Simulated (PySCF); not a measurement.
**CoH2: structure of the doublet**

The task is one start of a wider search on CoH2: the doublet, from a side-on start. It is relaxed, tested by its Hessian and followed downhill if it is a saddle.

Computed with PySCF 2.14.0. Level: PBE0, basis Co def2-TZVP, H def2-TZVP, no relativity, density fitting.

### Step 1. The system as given

3 atoms, charge 0, spin multiplicity 2.

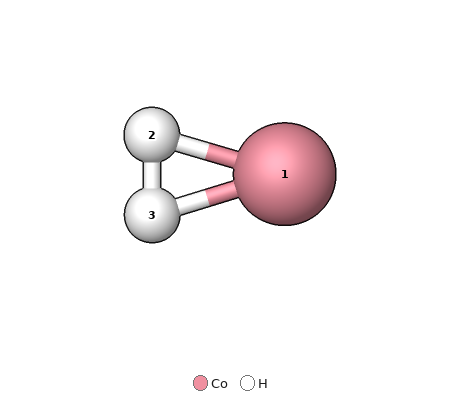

The starting geometry (cobalt pink, hydrogen white); atoms are numbered from 1 in the order of the file.

Coordinates in bohr (charge 0 multiplicity 2):
```
Co    0.0000    0.0000   -0.0873
H     0.7937    0.0000    2.5523
H    -0.7937    0.0000    2.5523
```

### Step 2. Side-on start, doublet: relaxation

One driver script runs all steps and calls PySCF; scf.py shows how it sets up the SCF of each step. The optimiser is the driver's own. Before each start the driver seeks the lowest SCF state from one or more starting densities and follows internal instabilities, so scf.py alone need not reach the same state.

The program finds C2v symmetry in the start, which this walk keeps. The walk stops when the largest gradient is under 0.0003 Eh/bohr and the energy has settled too.

scf.py reads:

```python
from pyscf import gto, scf, dft
mol = gto.M(atom='''
Co     0.000000     0.000000    -0.046195
H      0.420000    -0.000000     1.350628
H     -0.420000     0.000000     1.350628''',
    basis={'Co': 'def2-TZVP', 'H': 'def2-TZVP'},
    charge=0, spin=1)
mf = dft.UKS(mol, xc='PBE0')
mf.grids.atom_grid = (50, 194)
aux = {'Co': 'def2-universal-JKFIT', 'H': 'def2-universal-JKFIT'}
mf = mf.density_fit(auxbasis=aux)
mf.kernel()
```

Energy and gradient, step by step:

| step | energy (Eh) | change (kJ/mol) | largest symmetric gradient (Eh/bohr) |
| --- | --- | --- | --- |
| 0 | -1383.643815 | 0.00 | 0.04616 |
| 1 | -1383.646571 | -7.24 | 0.03214 |
| 2 | -1383.649531 | -15.01 | 0.01313 |
| 3 | -1383.650837 | -18.44 | 0.00851 |
| 4 | -1383.651628 | -20.51 | 0.00124 |
| 5 | -1383.651649 | -20.57 | 0.00093 |
| 6 | -1383.651652 | -20.58 | 0.00047 |
| 7 | -1383.651653 | -20.58 | 0.00001 |

The walk needed 8.2 s of wall time on 4 threads, shared host.

Positions (Å) and forces (eV/Å) along the way:

```
step 0
Co   0.000   0.000  -0.046   0.000   0.000  -2.373
H    0.420   0.000   1.351   0.799   0.012   1.187
H   -0.420   0.000   1.351  -0.799  -0.012   1.187
step 1
Co   0.000   0.000  -0.068   0.000   0.000  -1.653
H    0.430   0.000   1.361   0.229   0.012   0.826
H   -0.430   0.000   1.361  -0.229  -0.012   0.826
step 4
Co   0.000   0.000  -0.200   0.000   0.000  -0.064
H    0.405   0.000   1.428  -0.029   0.006   0.032
H   -0.405   0.000   1.428   0.029  -0.006   0.032
step 7
Co   0.000   0.000  -0.212   0.000   0.000   0.000
H    0.403   0.000   1.434   0.001   0.006   0.000
H   -0.403   0.000   1.434  -0.001  -0.006   0.000
```

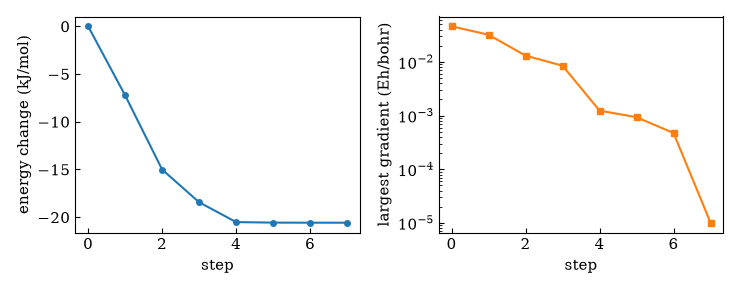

How energy and gradient fall.

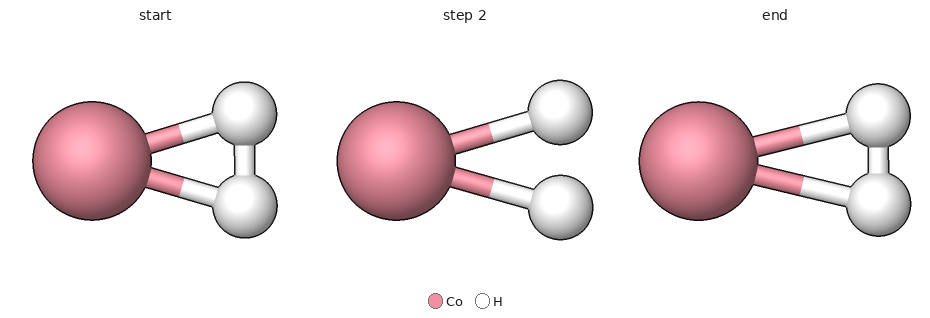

Start and end of the relaxation, with a step between.

It settles in C2v symmetry, 20.6 kJ/mol below the start, after 7 steps: Co–H 1.695 Å (×2), H–H 0.806 Å; Co–H–H 76.2° (×2), H–Co–H 27.5°.

### Step 3. Is it a minimum? Harmonic modes

The point is checked on the finer grid, and tightened if its gradient asks for it. The Hessian and the dipole derivatives come from central differences of analytic gradients, with steps of 0.01 bohr.

scf.py, as its differences from that of step 2:

```diff
@@ -3,3 +3,3 @@
-Co     0.000000     0.000000    -0.046195
-H      0.420000    -0.000000     1.350628
-H     -0.420000     0.000000     1.350628''',
+Co     0.000000    -0.000000    -0.054435
+H      0.402802    -0.000000     1.591566
+H     -0.402802     0.000000     1.591566''',
@@ -9 +9 @@
-mf.grids.atom_grid = (50, 194)
+mf.grids.atom_grid = (75, 302)
```

This SCF starts from the last density.

SCF at the final geometry:

```text
init E= -1383.65155791196
[... the frontier-level lines of each cycle are left out ...]
cycle= 1 E= -1383.65155791142  delta_E= 5.43e-10  |g|= 5.71e-05  |ddm|= 3.7e-05
cycle= 2 E= -1383.6515579061  delta_E= 5.31e-09  |g|= 0.000172  |ddm|= 0.000103
cycle= 3 E= -1383.65155791211  delta_E= -6e-09  |g|= 1.92e-06  |ddm|= 7.73e-05
cycle= 4 E= -1383.65155791217  delta_E= -6.25e-11  |g|= 1.26e-06  |ddm|= 2.39e-05
Extra cycle  E= -1383.65155791218  delta_E= -1.18e-11  |g|= 1.9e-06  |ddm|= 3.87e-06
converged SCF energy = -1383.65155791218  <S^2> = 1.6250748  2S+1 = 2.7386674
```

The whole step took 17 s.

Geometry: C2v; Co–H 1.695 Å (×2), H–H 0.806 Å; Co–H–H 76.2° (×2), H–Co–H 27.5°.

Modes, for the most abundant isotopes:

```
ω (cm⁻¹)  IR (km/mol)  μ (u)
     698         97.6   1.04
    1270         34.6   1.01
    3474          105   1.01
```

All wavenumbers are real: a minimum.

The SCF density has lower symmetry than the nuclear frame, so the modes carry no labels.

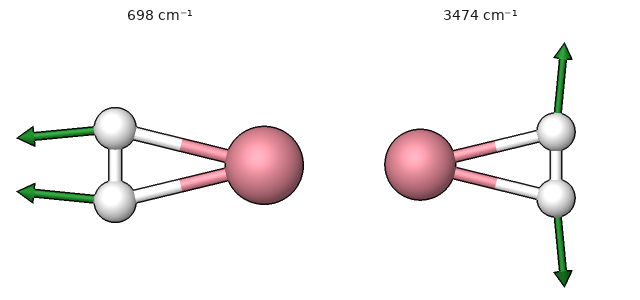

Displacements of 2 of the modes, as arrows (one member where a mode is degenerate).

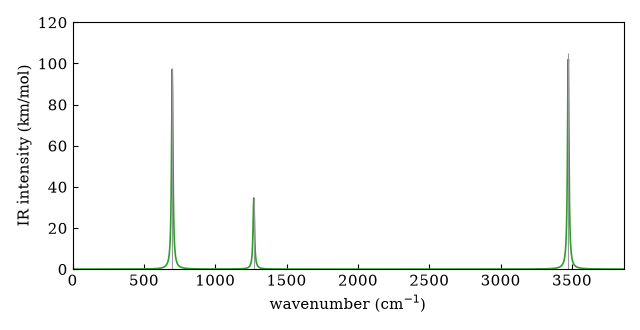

The harmonic infrared spectrum (widths in cm⁻¹). Lines are broadened to a width of 12 cm⁻¹ (Lorentzian).

Properties at this point:

| Property | Result |
| --- | --- |
| Dipole moment | 1.43 D |
| Highest occupied level | -4.33 eV |
| Lowest empty level | -1.82 eV |
| Rotational constants | 51.55, 3.192, 3.006 cm⁻¹ |
| Zero-point energy | 32.5 kJ/mol |
| Principal polarisabilities | 34.4, 46.4, 48.2 bohr³ |
| Atomisation energy without zero-point energy | 427 kJ/mol |
| Principal traceless quadrupole moments about the centre of mass | -1.32, -0.84, 2.16 D Å |
| Entropy at 298.15 K and 1 bar (electronic part: spin only) | 219.5 J/(mol K) |
| Heat capacity Cp at 298.15 K | 37.4 J/(mol K) |
| Enthalpy at 298.15 K above 0 K | 10.25 kJ/mol |
| Rotational symmetry number | 2 |
| Spin squared ⟨S²⟩ | 1.625 |

Charges (e) and bond orders:

| atom | Mulliken | Löwdin | polar tensor | spin (Mulliken) | Mayer order to Co1 |
| --- | --- | --- | --- | --- | --- |
| Co1 | -0.18 | -0.20 | -0.27 | 0.95 | – |
| H2,3 | 0.09 | 0.10 | 0.14 | 0.03 | 0.26 |

Mulliken populations on Co1: s 7.11, p 12.13, d 7.94, f 0.00.

### Step 4. What came out

| quantity | value |
| --- | --- |
| minimum | broken-symmetry (Ms = 1/2), C2v |
| geometry | Co–H 1.695 Å (×2), H–H 0.806 Å; Co–H–H 76.2° (×2), H–Co–H 27.5° |
| wavenumbers (cm⁻¹) | 698, 1270, 3474 |
| dipole moment | 1.43 D |
| highest occupied, lowest empty level (either spin) | -4.33, -1.82 eV |
| polar-tensor charge of Co1 | -0.27 e |
| zero-point energy | 32.5 kJ/mol |
| entropy at 298.15 K | 219.5 J/(mol K) |
| atomisation energy (no zero-point energy) | 427 kJ/mol |
| ⟨S²⟩ | 1.625 |

**Reading.** The molecule stays C2v, as typed, and the end point is a minimum. The determinant is spin-contaminated (⟨S²⟩ = 1.63 against 0.75), so it is no pure spin state. In the infrared the band at 3474 cm⁻¹ leads. Only this shape and spin were tried, so other structures or states may lie lower. The determinant is spin-contaminated (⟨S²⟩ = 1.63, pure value 0.75). The SCF density has lower symmetry than the nuclear frame. Open d and f shells are described by one determinant, and the ground state may have another occupation or spin.

The search up to here took 38 s.
